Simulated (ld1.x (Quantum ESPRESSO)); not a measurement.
# A TM potential for Re, from input to tests

Do these settings give a usable potential? It is generated, then checked for transferability, scattering, ghosts and hardness.

Program: ld1.x (Quantum ESPRESSO) 7.5. Reference atom: PBEsol, scalar-relativistic, spherical and spin-unpolarised. All values are calculated.

### Step 1. The atom and the settings

The settings as typed:

| Item | Value |
| --- | --- |
| element | rhenium (Re, Z = 75) |
| type | norm-conserving Troullier–Martins (Kleinman–Bylander form) |
| frozen core | [Xe] |
| valence charge | 21 |
| reference configuration | 4f14 5d5 6s2 6p0 |
| partial waves | 6s (bound): rc 1.95 bohr; 5d (bound): rc 2.00 bohr; 4f (bound): rc 1.00 bohr; 6p (bound, empty): rc 3.30 bohr |
| local potential | the p channel |
| core correction | Bessel-smoothed model core, default radius (core density twice the valence density) |

### Step 2. Generation

The input, Re.in:

```
 &input
   title='Re', zed=75., rel=1, dft='PBESOL', iswitch=3,
   config='[Xe] 4f14 5d5 6s2 6p0',
   nld=4, rlderiv=3.60, eminld=-5.0, emaxld=5.0, deld=0.02
 /
 &inputp
   pseudotype=2, tm=.true., lloc=1,
   nlcc=.true., new_core_ps=.true.,
   file_pseudopw='Re.UPF', file_wfcaegen='ae.wfc', file_wfcncgen='nc.wfc', file_beta='beta', file_chi='chi'
 /
4
6S  1  0   2.00   0.00  1.95  1.95  0.0
5D  3  2   5.00   0.00  2.00  2.00  0.0
4F  4  3  14.00   0.00  1.00  1.00  0.0
6P  2  1   0.00   0.00  3.30  3.30  0.0
 &test
   configts(1)='4f14 5d5 6s2 6p0'
 /
```

Run with:

```console
ld1.x < Re.in > Re.out
```

Output in Re.out (without the banner and most projector matrices):

```text
     Program LD1 v.7.5
     --------------------------- All-electron run ----------------------------

     Re
     scalar relativistic calculation

     atomic number is 75.00
     dft =PBESOL   lsd =0 sic =0 latt =0  beta=0.20 tr2=1.0E-14
     Exchange-correlation= PBESOL
                           (   1   4  10   8   0   0   0)
     mesh =1275 r(mesh) = 100.23444 a.u. xmin = -7.00 dx = 0.01250
     1 Ry =  13.60569312 eV, c = 137.03599908

     n l     nl                  e(Ry)          e(Ha)          e(eV)
     1 0     1S 1( 2.00)     -5265.5459     -2632.7729    -71641.4012
     2 0     2S 1( 2.00)      -912.9627      -456.4814    -12421.4910
     2 1     2P 1( 6.00)      -796.7506      -398.3753    -10840.3439
     3 0     3S 1( 2.00)      -211.3515      -105.6757     -2875.5831
     3 1     3P 1( 6.00)      -177.0919       -88.5460     -2409.4580
     4 0     4S 1( 2.00)       -44.0818       -22.0409      -599.7640
     4 1     4P 1( 6.00)       -32.8450       -16.4225      -446.8787
     3 2     3D 1(10.00)      -138.2590       -69.1295     -1881.1096
     5 0     5S 1( 2.00)        -6.2688        -3.1344       -85.2917
     5 1     5P 1( 6.00)        -3.4567        -1.7284       -47.0313
     4 2     4D 1(10.00)       -18.7546        -9.3773      -255.1689
     4 3     4F 1(14.00)        -3.1123        -1.5562       -42.3453
     5 2     5D 1( 5.00)        -0.3968        -0.1984        -5.3984
     6 0     6S 1( 2.00)        -0.4395        -0.2198        -5.9804
     6 1     6P 1( 0.00)        -0.0945        -0.0473        -1.2860

     final scf error:  6.8E-15 reached in  26 iterations

     Etot =  -33374.768986 Ry,  -16687.384493 Ha, -454086.864870 eV

     Ekin =   36886.628512 Ry,   18443.314256 Ha,  501868.147879 eV
     Encl =  -82633.710760 Ry,  -41316.855380 Ha,-1124288.910215 eV
     Eh   =   13023.373564 Ry,    6511.686782 Ha,  177192.024134 eV
     Exc  =    -651.060302 Ry,    -325.530151 Ha,   -8858.126668 eV

     normalization and overlap integrals

     s(1S/1S) =  1.000000  <r> =   0.0180  <r2> =    0.0004  r(max) =   0.0112
     s(2S/2S) =  1.000000  <r> =   0.0762  <r2> =    0.0069  r(max) =   0.0644
     s(2P/2P) =  1.000000  <r> =   0.0684  <r2> =    0.0057  r(max) =   0.0527
     s(3S/3S) =  1.000000  <r> =   0.1975  <r2> =    0.0446  r(max) =   0.1818
     s(3P/3P) =  1.000000  <r> =   0.1979  <r2> =    0.0454  r(max) =   0.1795
     s(4S/4S) =  1.000000  <r> =   0.4406  <r2> =    0.2192  r(max) =   0.4148
     s(4P/4P) =  1.000000  <r> =   0.4687  <r2> =    0.2499  r(max) =   0.4306
     s(3D/3D) =  1.000000  <r> =   0.1793  <r2> =    0.0377  r(max) =   0.1470
     s(5S/5S) =  1.000000  <r> =   1.0353  <r2> =    1.2042  r(max) =   0.9347
     s(5P/5P) =  1.000000  <r> =   1.2079  <r2> =    1.6547  r(max) =   1.0592
     s(4D/4D) =  1.000000  <r> =   0.5001  <r2> =    0.2897  r(max) =   0.4415
     s(4F/4F) =  1.000000  <r> =   0.5806  <r2> =    0.4194  r(max) =   0.4148
     s(5D/5D) =  1.000000  <r> =   1.9310  <r2> =    4.5384  r(max) =   1.4298
     s(6S/6S) =  1.000000  <r> =   3.0571  <r2> =   10.6852  r(max) =   2.5728
     s(6P/6P) =  1.000000  <r> =   4.7027  <r2> =   26.2056  r(max) =   3.6057

     ------------------------ End of All-electron run ------------------------

     --------------------- Generating NC pseudopotential ---------------------

      Generating local pot.: lloc=1, matching radius rcloc =   3.3000

      Computing core charge for nlcc:

       r > 0.46 : true rho core
      Core charge pseudized with two Bessel functions
      Integrated core pseudo-charge :  31.70

      Wfc   6S  rcut= 1.930  Using Troullier-Martins method

      Wfc   5D  rcut= 1.979  Using Troullier-Martins method

      Wfc   4F  rcut= 1.008  Using Troullier-Martins method

     ------------------- End of pseudopotential generation -------------------

     [... the all-electron block is printed once more ...]


     Computing logarithmic derivative in   3.58329

       Warning: n=4, l=3 expected 0 nodes, found 1
       Setting wfc to zero for this iteration
       (This warning will only be printed once per wavefunction)

     Computing logarithmic derivative in   3.58329
     Computing the partial wave expansion
     R is outside the sphere for l=    0 j= 0.00
       no projector for channel:   1
     R is outside the sphere for l=    2 j= 0.00
     R is outside the sphere for l=    3 j= 0.00

     ---------------------- Testing the pseudopotential ----------------------

     Re
     scalar relativistic calculation

     atomic number is 75.00   valence charge is 21.00
     dft =PBESOL   lsd =0 sic =0 latt =0  beta=0.20 tr2=1.0E-14
     mesh =1275 r(mesh) = 100.23444 xmin = -7.00 dx = 0.01250

     n l     nl             e AE (Ry)        e PS (Ry)    De AE-PS (Ry)
     4 3     4F   1(14.00)       -3.11232       -3.11234        0.00002
     3 2     5D   1( 5.00)       -0.39678       -0.39678        0.00000
     1 0     6S   1( 2.00)       -0.43955       -0.43955       -0.00000
     2 1     6P   1( 0.00)       -0.09452       -0.09452        0.00000

     eps = 3.6E-15  iter =  7

     Etot =  -33374.768986 Ry,  -16687.384493 Ha, -454086.864870 eV
     Etotps =  -574.617252 Ry,    -287.308626 Ha,   -7818.065999 eV

     Ekin =     812.955270 Ry,     406.477635 Ha,   11060.819925 eV
     Encl =    -751.876613 Ry,    -375.938306 Ha,  -10229.802458 eV
     Ehrt =     418.079467 Ry,     209.039734 Ha,    5688.260936 eV
     Ecxc =    -188.021102 Ry,     -94.010551 Ha,   -2558.157408 eV
     (Ecc =    -115.814963 Ry,     -57.907482 Ha,   -1575.742850 eV)
     Epseu=    -865.754276 Ry,    -432.877138 Ha,  -11779.186994 eV

     ---------------------- End of pseudopotential test ----------------------
```

Wall time 2 s (1 thread of Neoverse-V1, shared host). (Generation and the later configuration tests together.)

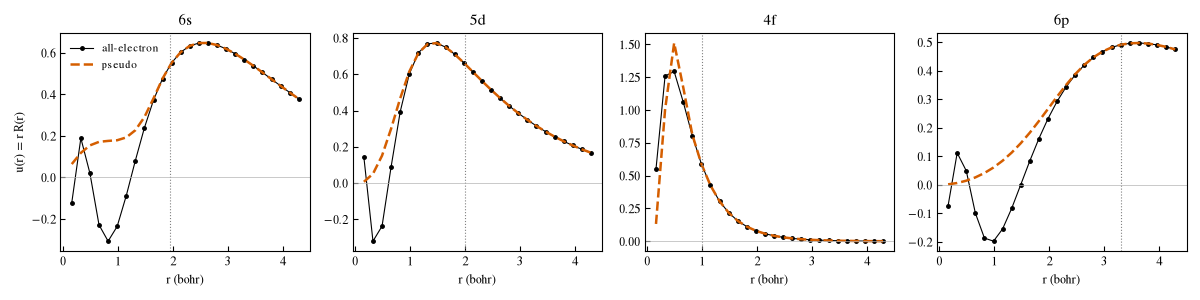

Bound waves of the atom and their pseudo partners (6s, 5d, 4f, 6p), with the matching radii dotted. The curves join 26 sampled radii, too few to resolve the innermost nodes.

(Continued in part 2 of 2.)
